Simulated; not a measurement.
**BiOBr (P4/nmm): band gap by G0W0 on LDA**

Aim: the quasiparticle gap of BiOBr (P4/nmm), starting from LDA.

Program: an electronic-structure code. Level of theory: LDA, then G0W0 on it, plane waves, PAW. Results are calculated unless marked as measured.

The database entry behind the starting cell differs from later determinations by our own check (0.1 to 0.3 % short, probably kX units), so it need not match the best structure at ambient conditions.

### Step 1. The structure

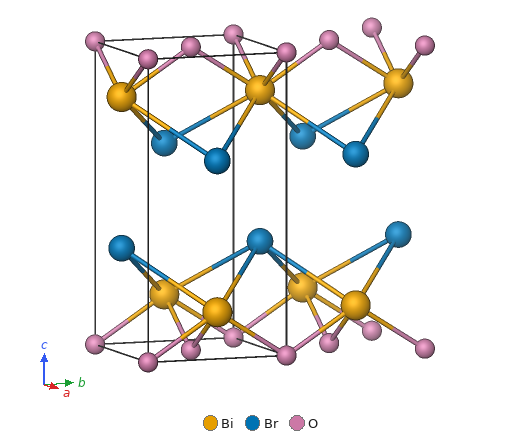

The cell as given, slightly off an axis (bismuth orange, bromine blue, oxygen pink). 1×2×1 cells are drawn. Some periodic images of atoms are drawn too.

The cell and positions come from the Crystallography Open Database and are kept as given unless a step says otherwise. Spin-orbit coupling is left out unless a step names it.

The logs state that the PAW files were generated under PBE.

### Step 2. The LDA band structure

Levels along a band path and on the mesh show where this functional puts the band edges.

This step: DFT, LDA, plane waves, PAW; PAW set soft_1.

File input.yaml:

```yaml
crystal:
  lattice:
    - [3.916, 0.0, 0.0]
    - [0.0, 3.916, 0.0]
    - [0.0, 0.0, 8.077]
  atoms:
    - { symbol: Bi, position: [0.0, 0.5, 0.154] }
    - { symbol: Bi, position: [0.5, 0.0, 0.846] }
    - { symbol: Br, position: [0.0, 0.5, 0.653] }
    - { symbol: Br, position: [0.5, 0.0, 0.347] }
    - { symbol: O, position: [0.0, 0.0, 0.0] }
    - { symbol: O, position: [0.5, 0.5, 0.0] }
kpoints:
  mp_grid: { grid: [6, 6, 4] }
  band_path:
    path:
      - [[0.0, 0.0, 0.0], [0.0, 0.5, 0.0], [0.5, 0.5, 0.0], [0.0, 0.0, 0.0], [0.0, 0.0, 0.5], [0.0, 0.5, 0.5], [0.5, 0.5, 0.5], [0.0, 0.0, 0.5]]
      - [[0.0, 0.5, 0.0], [0.0, 0.5, 0.5]]
      - [[0.5, 0.5, 0.0], [0.5, 0.5, 0.5]]
    npoints: 10
hamiltonian:
  xc: lda
  pseudopotentials: { kind: paw, paw: { folder: soft_1 }, xc_functional: pbe }
scf:
  occupations: { method: fermi_dirac, width: 0.02 }
  n_extra_bands: 6
output:
  eigenvalues: true
  write_density: true
  write_potential: true
  elf: true
  volumetric_format: npy
```

Command:

```console
> dft run input.yaml --threads 4 --pin off --max-ram 138240MiB --backend cuda --events-out ev --progress --plain --runs-dir out --devices 1 --max-vram 26GiB
```

Numbers of over 12 decimals in the logs are rounded to 6 here.

The program printed:

```text
scf.n_extra_bands = 6 over 28 filled bands (N_el = 56.0): the run solves 34 bands
GPUs: using 1 of 1 available (devices: 1).
Engine: dft, x86_64-unknown-linux-gnu
Pseudopotentials: kind: paw
Pseudopotential: Bi, paw, valence charge 15, recommended cutoff 420 eV (normal), soft_1/Bi.paw
Pseudopotential: Br, paw, valence charge 7, recommended cutoff 420 eV (normal), soft_1/Br.paw
Pseudopotential: O, paw, valence charge 6, recommended cutoff 420 eV (normal), soft_1/O.paw
Functional definition: SPW92
  exchange = slater_x
  correlation = pw_c
device memory: the entry about to start is reckoned to put 1.8 GiB on a device that reports 54.1 GiB free (of which the cap on the GPU budget leaves the run 26.0 GiB)
GPU FFT provider: cuFFT
GPU libraries: cuBLAS 13.8.2, cuFFT 12.4.0, cuSOLVER 12.3.4
Crystal: 6 atoms, lattice volume = 123.861 Å³
Basis set: ecut = 420 eV, 2419 PW (Γ)
Bands: 34, of which v1, the nominal top of the filled ones, is band 28 counted from 1 (27 counted from 0)
Symmetry: 16 space group operations
Space group: P4/nmm (ITA 129), of the structure as read, at distance tolerance 5.0e-5 Å
k-points: 30 of 144
Non-local potential: Bi, projectors of the file, l = 0: 2, l = 1: 2, l = 2: 2, l = 3: 1
Non-local potential: Br, projectors of the file, l = 0: 2, l = 1: 2, l = 2: 2
Non-local potential: O, projectors of the file, l = 0: 2, l = 1: 2, l = 2: 1
PAW form: soft (Blöchl's): semilocal exchange-correlation on the pseudo side does not see the compensation charge
PAW frozen core: Bi, regenerated for the run's functional, and the local potential with it (the file was generated under x = pbe(κ = 0.804, μ = 0.219515), c = pbe(β = 0.066725))
PAW frozen core: Br, regenerated for the run's functional, and the local potential with it (the file was generated under x = pbe(κ = 0.804, μ = 0.219515), c = pbe(β = 0.066725))
PAW frozen core: O, regenerated for the run's functional, and the local potential with it (the file was generated under x = pbe(κ = 0.804, μ = 0.219515), c = pbe(β = 0.066725))
PAW one-centre angular grid: Bi, 590 points (default); XC on 64 Gauss nodes
PAW one-centre angular grid: Br, 110 points (default); XC on 64 Gauss nodes
PAW one-centre angular grid: O, 110 points (default); XC on 64 Gauss nodes
Initial density: superposition of atomic densities (chi_scale 0.1, normalization cell, long waves kept (reshape's long-wave potential 0.03 eV rms))
Initial wavefunctions: pseudopotential atomic-orbital guess
GPU buffer pool allocated for 39366 grid points (all kernels)
GPU transforms: local potential and band sums: pruned to the plane-wave sphere, on 27×27×54
Functional: x = slater, c = lda
SCF iter   1: F=—  HF=-30676.120728 eV  |F-HF|=—  |Δ(HF+E_count)|=         —  Δρ=3.14e-2  dr2=9.92e-1  ethr=3.10e-3  ⟨swp⟩=7.2  Hψ=4581  notcnv=0
preconditioner: auto → Resta (q_TF=auto, 2.390 Å⁻¹)  ε∞=3.3  [insulator: Δε(μ)=2.190 eV  Ē_g=16.579 eV  σ=0.020 eV  W_gap=1.00  n_scr=30 (ndim 8)  ℏωp=25.0 eV  f_vac=0.001  D(μ)=0.00/eV (n_scr^D=0)  ε∞_Penn≈3.3]
SCF iter   2: F=—  HF=-30675.915336 eV  |F-HF|=—  |Δ(HF+E_count)|=   2.05e-1  Δρ=1.55e-2  dr2=2.13e-1  ethr=1.77e-3  ⟨swp⟩=2.1  Hψ=2188  notcnv=0  defer=60
SCF iter   3: F=—  HF=-30675.904164 eV  |F-HF|=—  |Δ(HF+E_count)|=   1.12e-2  Δρ=3.50e-3  dr2=1.15e-2  ethr=3.81e-4  ⟨swp⟩=2.1  Hψ=1918  notcnv=0  defer=60
SCF iter   4: F=—  HF=-30675.904009 eV  |F-HF|=—  |Δ(HF+E_count)|=   1.55e-4  Δρ=3.10e-4  dr2=1.28e-4  ethr=2.06e-5  ⟨swp⟩=2.3  Hψ=1482  notcnv=0  defer=60
SCF iter   5: F=—  HF=-30675.904025 eV  |F-HF|=—  |Δ(HF+E_count)|=   1.64e-5  Δρ=8.28e-5  dr2=1.20e-5  ethr=2.29e-7  ⟨swp⟩=2.2  Hψ=1496  notcnv=0  defer=60
SCF iter   6: F=—  HF=-30675.904198 eV  |F-HF|=—  |Δ(HF+E_count)|=   1.73e-4  Δρ=1.64e-5  dr2=2.98e-7  ethr=2.14e-8  ⟨swp⟩=2.6  Hψ=1861  notcnv=0  defer=60
SCF iter   7: F=-30675.904198 eV  HF=-30675.904198 eV  |F-HF|=9.94e-9  |Δ(HF+E_count)|=   1.64e-8  Δρ=3.50e-6  dr2=2.12e-8  ethr=1.79e-10  ⟨swp⟩=7.9  Hψ=3259  notcnv=0
SCF 1 converged in 7 iterations: F = -30675.904198 eV  dr2 = 2.12e-8
  greatest PAW one-centre occupation: 0.991 electrons in one spin orbital (limit 2), on the Bi atom at site 1 (counted from 0), in its partial waves of l = 2
device memory: the entry about to start is reckoned to put 4.2 GiB on a device that reports 54.0 GiB free (of which the cap on the GPU budget leaves the run 26.0 GiB)
NSCF: frozen V_eff on 93 k-points, pencils in batches of 32, up to order 152
SCF converged after 7 iterations
Free energy (F): -30675.904198 eV
Harris-Foulkes:  -30675.904198 eV  (|F-HF|=9.94e-9)
Internal energy: -30675.904198 eV  (E = F + TS)
E sigma→0 (E₀):  -30675.904198 eV
Fermi energy:    8.330150 eV
--- Per-component energies (eV) ---
  E_band       = -238.092112
  E_kinetic    = 1103.022373
  E_local      = -5001.964974  (includes V_loc(G=0)·N_el)
  E_nonlocal   = 1043.307081
  E_hartree    = 1985.457151
  E_xc         = -835.586840
  E_vxc        = -667.693147  (∫ρ·V_xc dr)
  E_paw        = -25454.308195  (= ΣΔE_a)
  E_vpaw       = -685.684329  (= ΣTr[D̂ρ^β])
  E_aug_tail   = 0.001984  (compensation charges beyond the density's cutoff)
  E_ewald      = -3516.430001
  E_core_change = 0.597223  (= ΣΔE_core)
  E_smearing   = -0.000000  (= −TS)
  E_closure    = -0.000000  (closes the sum)
  Σ components = -30675.904198   (vs F -30675.904198, Δ=0.00e0)
--- Band table (eV; the first three rows and the last of 30) ---
  k-point 0: bands = [... 24 lower, 6.2557, 6.5255, 6.5255, 6.5927, 9.5521, 10.4627, 12.1390, 12.1390, ... 2 higher]
  k-point 1: bands = [... 24 lower, 6.2249, 6.7137, 6.7137, 6.8692, 9.4232, 10.0929, 12.0497, 12.0497, ... 2 higher]
  k-point 2: bands = [... 24 lower, 6.3257, 6.8400, 6.8400, 7.1437, 9.3628, 9.6457, 11.9638, 11.9638, ... 2 higher]
  k-point 29: bands = [... 24 lower, 6.1707, 6.1707, 6.2537, 6.2537, 11.2476, 11.2476, 12.5155, 12.5155, ... 2 higher]
```

Elapsed: 16 s, on 1 × NVIDIA H100 80GB HBM3 (shared by 3 runs) with 4 threads of AMD EPYC 7R13 (Zen 3), shared host; peak memory 0.94 GiB; 3.3 s of CPU time.

This step gave:

* filled bands: 28
* gap: 2.046 eV
* valence top at: k = (0.000, 0.400, 0.500)
* conduction bottom at: k = (0.000, 0.000, 0.400)
* least direct gap: 2.219 eV

Over mesh and path the gap is 2.046 eV, from k = (0.000, 0.400, 0.500) to k = (0.000, 0.000, 0.400). The least direct gap found is 2.219 eV, at k = (0.000, 0.000, 0.500). On the 6×6×4 mesh alone the same run gives 2.116 eV, so that mesh misses an edge of LDA: 2.116 − 2.046 = +0.070 eV.

Electronic bands along the path, in eV, zero at the top of the highest nominally filled band:

```tsv
point	band 25	band 26	band 27	band 28	band 29	band 30	band 31	band 32
Γ	-1.06	-0.79	-0.79	-0.72	2.24	3.15	4.83	4.83
X	-0.55	-0.55	-0.16	-0.16	4.23	4.23	4.76	4.76
M	-1.06	-1.06	-0.79	-0.79	3.24	3.24	4.98	4.98
Γ	-1.06	-0.79	-0.79	-0.72	2.24	3.15	4.83	4.83
Z	-0.99	-0.47	-0.47	-0.17	2.05	2.33	4.65	4.65
R	-0.56	-0.56	-0.12	-0.12	4.04	4.04	4.81	4.81
A	-1.14	-1.14	-1.06	-1.06	3.93	3.93	5.20	5.20
Z	-0.99	-0.47	-0.47	-0.17	2.05	2.33	4.65	4.65
jump to X	-0.55	-0.55	-0.16	-0.16	4.23	4.23	4.76	4.76
R	-0.56	-0.56	-0.12	-0.12	4.04	4.04	4.81	4.81
jump to M	-1.06	-1.06	-0.79	-0.79	3.24	3.24	4.98	4.98
A	-1.14	-1.14	-1.06	-1.06	3.93	3.93	5.20	5.20
```

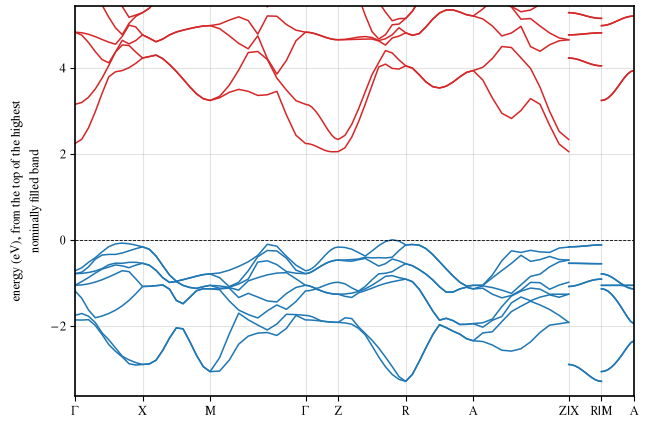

Electronic bands along the path; lines of filled and empty bands in two colours.

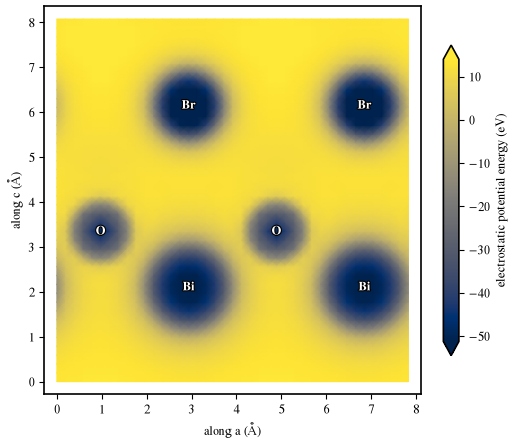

Electrostatic potential energy in the ac plane at fractional y = 0.000, with atoms of Bi and Br and O within 0.2 Å of it. With pseudopotentials it is smooth inside the atoms' cores, unlike the true potential. The map starts off the cell's origin, so that atoms lie inside it.

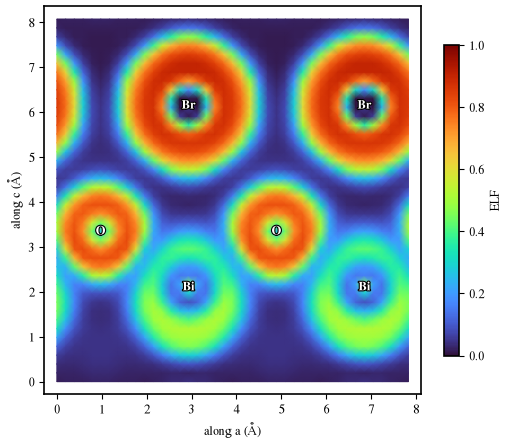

ELF in the ac plane at fractional y = 0.000, with atoms of Bi and Br and O within 0.2 Å of it. It is the smooth field of the valence electrons, not physical close to the nuclei. The map starts off the cell's origin, so that atoms lie inside it.

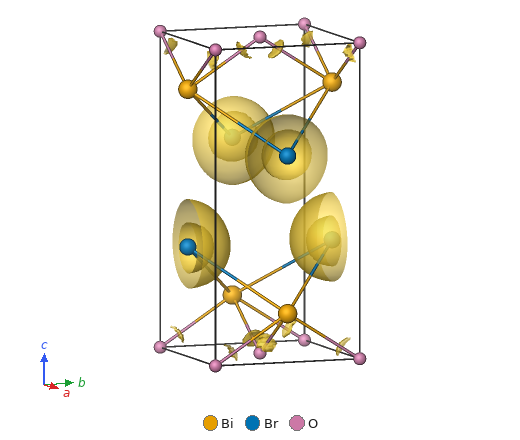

Surface of ELF = 0.82.

[end of part 1 of 2]

[Paths, hosts, dates, memory and timing lines, banners, echoed tables and standing remarks are left out of the program output.]

[Logs are printed without paths, hosts, clocks, repeated set-up lines and the standing remarks that a program may print on its own settings, such as how far it seeks lower states.]

[Runs of the session that timed out or met a known fault of the program may be left out.]

[Cells called generated may have been cut or substituted from an entry of the Crystallography Open Database or the Materials Project.]

[Hosts, paths, dates, database ids (printed as entryN), source tags and the programs' standing remarks are cut or masked in the printed files.]

[Where an RPA ε∞ is given, it is that of the G0W0 mesh and is not shown converged in it. Names of k-points follow the symmetry that the program found, which can be lower than the space group named. Band edges on a path are those of the sampled points; other points can move an edge, and change direct to indirect where valleys lie close.]

[Hybrid gaps are those of their k-mesh and are not shown converged in it.]
